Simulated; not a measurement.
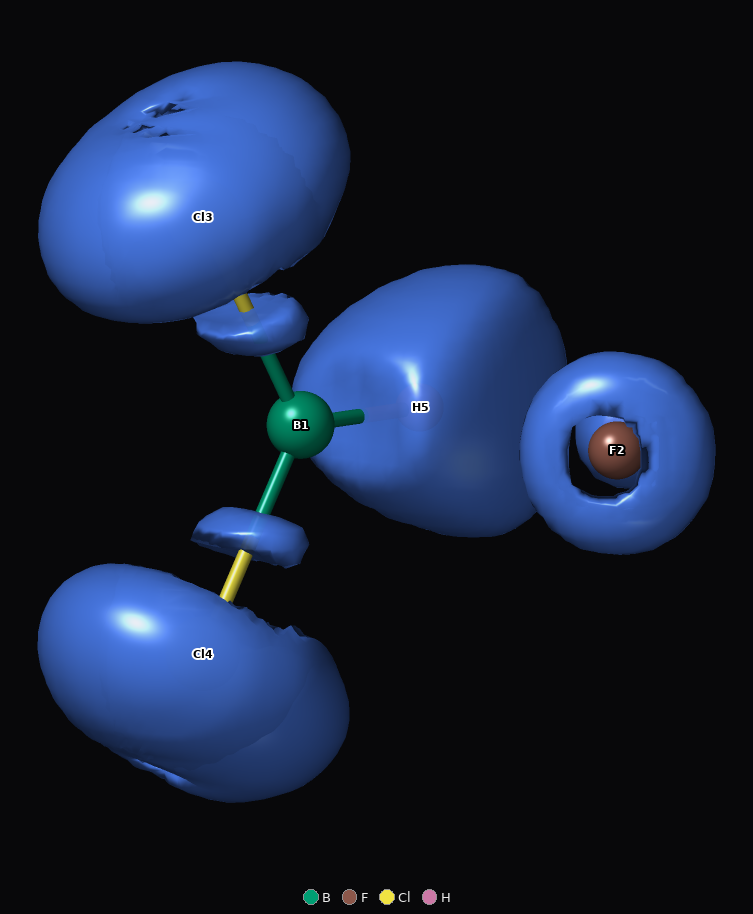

Figure. BCl$_{2}$H···HF. Isosurface of the electron localisation function at 0.85 (blue), seen across its widest extent. Core shells and regions of very low density are left out.

Theory: RKS revPBE-D4/def2-SVP.

The calculation's input:

```
crystal:
  periodic: [false, false, false]
  atoms:
    - { symbol: B, position_ang: [0.0, 0.0, 0.0] }
    - { symbol: F, position_ang: [0.0, 0.0, 1.67] }
    - { symbol: Cl, position_ang: [1.6108, 0.0, -0.93] }
    - { symbol: Cl, position_ang: [-1.6108, 0.0, -0.93] }
    - { symbol: H, position_ang: [0.0623, -1.4126, 0.4698] }
    - { symbol: H, position_ang: [0.0491, -1.1133, 1.3144] }
basis:
  gaussian: { orbitals: def2-SVP }
hamiltonian:
  xc: revpbe
  dispersion: d4
relax:
  f_tol: 0.15
  max_steps: 25
  restrain:
    - { distance: [0, 4], at: 1.19, k: 30.0 }
    - { distance: [5, 1], at: 0.92, k: 30.0 }
    - { distance: [0, 1], at: 2.52, k: 30.0 }
    - { distance: [5, 4], at: 1.86, k: 30.0 }
output:
  orbitals: {}
```

Run with:

```sh
dft run input.yaml --threads 1 --pin off --max-ram 2048MiB --backend cpu --events-out ev --progress --plain --runs-dir out
```

The fields are those of the run's last geometry, not of the input's.

Where are the electrons localised?

At this value the surface marks out two regions between bonded B–Cl atoms (shared pairs), two regions around hydrogen nuclei, two rings or bowls of non-bonding electrons around Cl and one region wrapped around F (its lone pairs, merged into a ring or cap).

Values along some short contacts:
B1···H6 (2.28 Å): the ELF dips to about 0.10 between them. B–Cl (1.75 Å): the ELF peaks at about 0.90 between the atoms: a shared but strongly polarised pair.

Time and hardware: the revPBE-D4/def2-SVP relaxation behind this (6 atoms in its input) took 15 s of wall time on one thread of Arm Neoverse V2, with a peak memory of 0.13 GiB. The host was shared, and the program was a development build.
